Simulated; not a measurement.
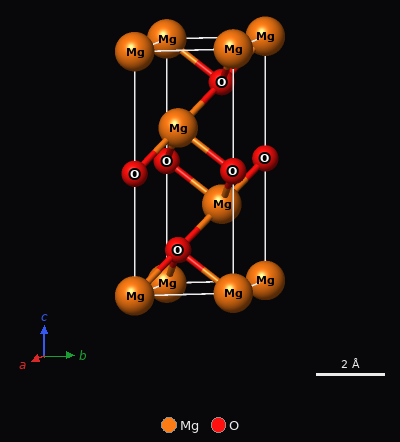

**Figure 1.** The structure (ball-and-stick view of the cell of the calculation, seen slightly off an axis).

Run report: MgO, single-point calculation

System: MgO (Fm-3m, 6 atoms in the cell).
Method: DFT PBEsol, scalar-relativistic, plane waves, PAW, no spin polarisation.

The structure was built on a prototype by a generator; it need not be a known phase.

The input:
```yaml
crystal:
  lattice:
    - [2.981869, 0.0, 0.0]
    - [-1.490935, 2.582375, 0.0]
    - [0.0, 0.0, 7.304058]
  atoms:
    - { symbol: Mg, position: [0.0, 0.0, 0.0] }
    - { symbol: O, position: [0.66666667, 0.33333333, 0.16666667] }
    - { symbol: Mg, position: [0.33333333, 0.66666667, 0.33333333] }
    - { symbol: O, position: [0.0, 0.0, 0.5] }
    - { symbol: Mg, position: [0.66666667, 0.33333333, 0.66666667] }
    - { symbol: O, position: [0.33333333, 0.66666667, 0.83333333] }
basis:
  ecutwfc: 420
kpoints:
  mp_grid: { grid: [6, 6, 4] }
hamiltonian:
  xc: pbesol
scf:
  occupations: { method: gaussian, width: 0.1 }
output:
  forces: true
  stress: true
  eigenvalues: true
```

Run on 1 thread of AMD EPYC (Zen 3), 189 GiB of memory available, shared host.

Command:
```bash
dft run input.yaml --threads 1 --pin off --max-ram 2560MiB --backend cpu --events-out ev --progress --plain --runs-dir out
```

The program's output:
```
Engine: dft, x86_64-unknown-linux-gnu
Pseudopotentials: kind: paw
Pseudopotential: Mg, paw, valence charge 10, recommended cutoff 420 eV (normal), Mg.paw
Pseudopotential: O, paw, valence charge 6, recommended cutoff 420 eV (normal), O.paw
Functional definition: PBEsol
  exchange = pbesol_x
  correlation = pbesol_c
Crystal: 6 atoms, lattice volume = 56.243 Å³
Basis set: ecut = 420 eV, 1057 PW (Γ), exchange–correlation on 40×40×100 points (8 copies of the dense FFT grid, shifted against one another)
Bands: 30, of which v1, the nominal top of the filled ones, is band 24 counted from 1 (23 counted from 0)
Symmetry: 36 space group operations
Space group: Fm-3m (ITA 225), of the structure as read, at distance tolerance 3.8e-5 Å
k-points: 24 of 144
Non-local potential: Mg, projectors of the file, l = 0: 3, l = 1: 2, l = 2: 1
Non-local potential: O, projectors of the file, l = 0: 2, l = 1: 2, l = 2: 1
PAW form: soft (Blöchl's): semilocal exchange-correlation on the pseudo side does not see the compensation charge
PAW frozen core: Mg, regenerated for the run's functional, and the local potential with it (the file was generated under x = pbe(κ = 0.804, μ = 0.2195149727645171), c = pbe(β = 0.06672455060314922))
PAW frozen core: O, regenerated for the run's functional, and the local potential with it (the file was generated under x = pbe(κ = 0.804, μ = 0.2195149727645171), c = pbe(β = 0.06672455060314922))
PAW one-centre angular grid: Mg, 110 points (default); XC on 64 Gauss nodes
PAW one-centre angular grid: O, 110 points (default); XC on 64 Gauss nodes
Initial density: superposition of atomic densities (neutral atoms: chi_scale 0, normalization atom), corrected by the library's trained network
Initial wavefunctions: pseudopotential atomic-orbital guess
Functional: x = pbesol(κ = 0.804, μ = 0.12345679012345678), c = pbesol(β = 0.046)
SCF iter   1: F=—  HF=-7427.642278 eV  |F-HF|=—  |Δ(HF+E_count)|=         —  Δρ=1.45e-2  dr2=9.42e-2  ethr=1.77e-3  ⟨swp⟩=5.8  Hψ=3024  notcnv=0
preconditioner: auto → Resta (q_TF=auto, 2.657 Å⁻¹)  ε∞=3.4  [insulator: Δε(μ)=4.475 eV  Ē_g=15.667 eV  σ=0.100 eV  W_gap=1.00  n_scr=24 (ndim 8)  ℏωp=24.3 eV  f_vac=0.000  D(μ)=0.00/eV (n_scr^D=0)  ε∞_Penn≈3.4]
SCF iter   2: F=—  HF=-7427.613665 eV  |F-HF|=—  |Δ(HF+E_count)|=   2.86e-2  Δρ=2.34e-3  dr2=1.11e-3  ethr=1.96e-4  ⟨swp⟩=2.0  Hψ=1227  notcnv=0  defer=29
SCF iter   3: F=—  HF=-7427.613354 eV  |F-HF|=—  |Δ(HF+E_count)|=   3.10e-4  Δρ=1.09e-3  dr2=3.46e-4  ethr=2.32e-6  ⟨swp⟩=2.1  Hψ=1020  notcnv=0  defer=9
automatic band count: iteration 3 solves 29 bands in place of 30: the levels show a gap, and the empty bands left out lie too high to hold charge; the band table lists the bands solved (type scf.n_extra_bands for more)
SCF iter   4: F=—  HF=-7427.613351 eV  |F-HF|=—  |Δ(HF+E_count)|=   3.57e-6  Δρ=2.25e-4  dr2=2.51e-5  ethr=7.22e-7  ⟨swp⟩=2.0  Hψ=1023  notcnv=0  defer=9
SCF iter   5: F=—  HF=-7427.613345 eV  |F-HF|=—  |Δ(HF+E_count)|=   5.87e-6  Δρ=4.02e-5  dr2=4.47e-7  ethr=5.22e-8  ⟨swp⟩=2.0  Hψ=904  notcnv=0  defer=9
SCF iter   6: F=-7427.613345 eV  HF=-7427.613345 eV  |F-HF|=4.53e-8  |Δ(HF+E_count)|=   2.98e-7  Δρ=1.16e-5  dr2=5.41e-8  ethr=2.08e-10  ⟨swp⟩=6.5  Hψ=2756  notcnv=0
SCF 1 converged in 6 iterations: F = -7427.613345 eV  dr2 = 5.41e-8
  greatest PAW one-centre occupation: 1.000 electrons in one spin orbital (limit 2), on the Mg atom at site 4 (counted from 0), in its partial waves of l = 0
```

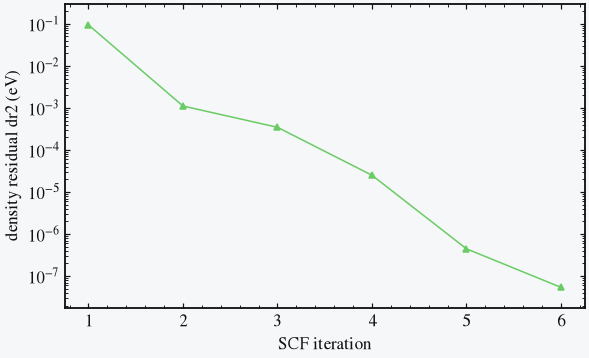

**Figure 2.** Convergence of the self-consistent field: density residual dr2 against the SCF iteration. The residual falls at every step.

```
SCF converged after 6 iterations
Free energy (F): -7427.613345 eV
Harris-Foulkes:  -7427.613345 eV  (|F-HF|=4.53e-8)
Internal energy: -7427.613345 eV  (E = F + TS)
E sigma→0 (E₀):  -7427.613345 eV
Fermi energy:    10.271724 eV
--- Per-component energies (eV) ---
  E_band       = -878.525889
  E_kinetic    = 764.648978
  E_local      = -4809.567223  (includes V_loc(G=0)·N_el)
  E_nonlocal   = 431.220602
  E_hartree    = 1660.285696
  E_xc         = -311.639981
  E_vxc        = -401.548763  (∫ρ·V_xc dr)
  E_paw        = -1299.280832  (= ΣΔE_a)
  E_vpaw       = -183.867333  (= ΣTr[D̂ρ^β])
  E_aug_tail   = 0.007546  (compensation charges beyond the density's cutoff)
  E_ewald      = -3863.570582
  E_core_change = 0.282451  (= ΣΔE_core)
  E_smearing   = -0.000000  (= −TS)
  E_closure    = 0.000000  (closes the sum)
  Σ components = -7427.613345   (vs F -7427.613345, Δ=0.00e0)
--- Forces (eV/Å), atoms counted from 1 ---
  atom   1  Mg     0.00000000    -0.00000000     0.00000000
  atom   2  O      0.00000000    -0.00000000    -0.00000000
  atom   3  Mg     0.00000000     0.00000000     0.00000000
  atom   4  O     -0.00000000    -0.00000000     0.00000000
  atom   5  Mg     0.00000000    -0.00000000    -0.00000000
  atom   6  O      0.00000000    -0.00000000     0.00000000
  max |Σ_I F_I| component: 1.22e-25 eV/Å
--- Stress (GPa, compression-positive) ---
       -0.325831       0.000000       0.000000
       -0.000000      -0.325831      -0.000000
        0.000000      -0.000000      -0.327815
  P = ⅓ Tr σ = -0.3265 GPa (-3.265 kbar)
--- Band table (eV; the first three rows and the last of 24) ---
  k-point 0: bands = ["-63.8957", "-63.8891", "-63.8891", "-30.8769", "-30.8769", "-30.8172", "-30.8172", "-30.8172", "-30.8172", "-30.8106", "-30.8105", "-30.8105", "-9.2060", "-8.2468", "-8.2468", "4.2692", "4.2692", "7.4698", "7.4698", "7.4698", "7.4698", "7.9705", "7.9706", "7.9706", "12.5705", "15.4893", "15.4893", "20.1301", "20.1301"]
  k-point 1: bands = ["-63.8951", "-63.8913", "-63.8875", "-30.8929", "-30.8550", "-30.8188", "-30.8188", "-30.8166", "-30.8150", "-30.8150", "-30.8111", "-30.8111", "-9.1288", "-8.5925", "-7.9720", "3.5670", "5.2860", "7.3572", "7.3572", "7.4915", "7.6293", "7.6293", "7.9229", "7.9229", "13.0312", "14.9283", "15.6734", "20.3018", "20.3714"]
  k-point 2: bands = ["-63.8935", "-63.8935", "-63.8869", "-30.8988", "-30.8328", "-30.8328", "-30.8194", "-30.8194", "-30.8128", "-30.8128", "-30.8128", "-30.8128", "-8.9104", "-8.9104", "-7.8658", "3.3145", "6.4427", "6.4427", "7.3165", "7.3165", "7.7956", "7.7956", "7.7956", "7.7956", "13.9993", "13.9993", "15.6993", "20.4290", "21.2612"]
  k-point 23: bands = ["-63.8847", "-63.8847", "-63.8847", "-30.8757", "-30.8757", "-30.8757", "-30.8518", "-30.8518", "-30.8518", "-30.8323", "-30.8323", "-30.8323", "-7.6533", "-7.6533", "-7.6533", "4.3593", "4.3593", "4.3593", "5.4890", "5.4890", "5.4890", "6.6974", "6.6974", "6.6974", "18.3783", "18.3783", "18.3783", "19.7599", "19.7599"]
```

Results in brief:

```csv
quantity,value
outcome,converged
space group (tolerance 0.01 Å),Fm-3m (225)
electrons treated,48
free energy,−7427.6133 eV
Fermi energy,10.272 eV
gap on the k-point mesh,4.60 eV
pressure,−0.33 GPa
largest force (length of the vector),under 0.001 eV/Å
wall time,5.8 s
peak memory,0.32 GiB
```
